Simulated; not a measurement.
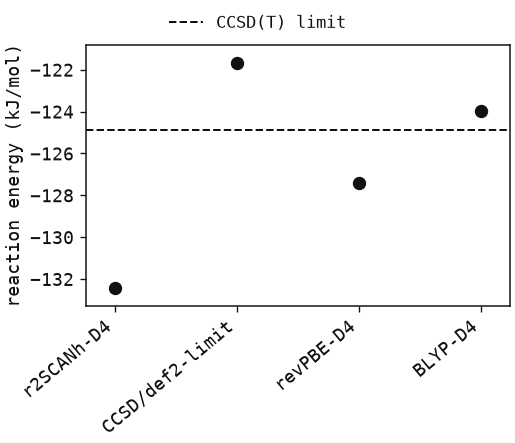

Electronic reaction energy of BGeSiH₇ ([BH2][GeH2][SiH3]) + AlNH₃Cl ([NH2][AlH][Cl]) → AlBNH₄Cl (B[NH][AlH][Cl]) + GeSiH₆ ([SiH3][GeH3]) (SMILES in brackets) at several levels (functionals in def2-TZVPP unless a basis is named), isolated molecules at PBE0-D4 triple-zeta geometries, minima by their frequencies, no zero-point or thermal terms. The line is frozen-core CCSD(T) at the basis limit (MP2 extrapolated from triple and quadruple zeta, plus CCSD(T) less MP2 in a smaller set).

Q: What do zero-point energy and temperature add?

A: Zero-point change −0.2 kJ/mol; at 298.15 K and 1 bar the CCSD(T) limit plus thermal terms gives an enthalpy of reaction of −127.6 and a free energy of −118.5 kJ/mol (harmonic PBE0-D4 modes, ideal gas).

Q: What range do the values span, the line included?

A: From −132.4 kJ/mol (r2SCANh-D4) to −121.7 kJ/mol (CCSD/def2-limit).

Known limits of this run: no scalar relativity up to krypton; outer-core shells are correlated without core-valence functions, which makes the correlated values less sure; one conformer of each flexible molecule.
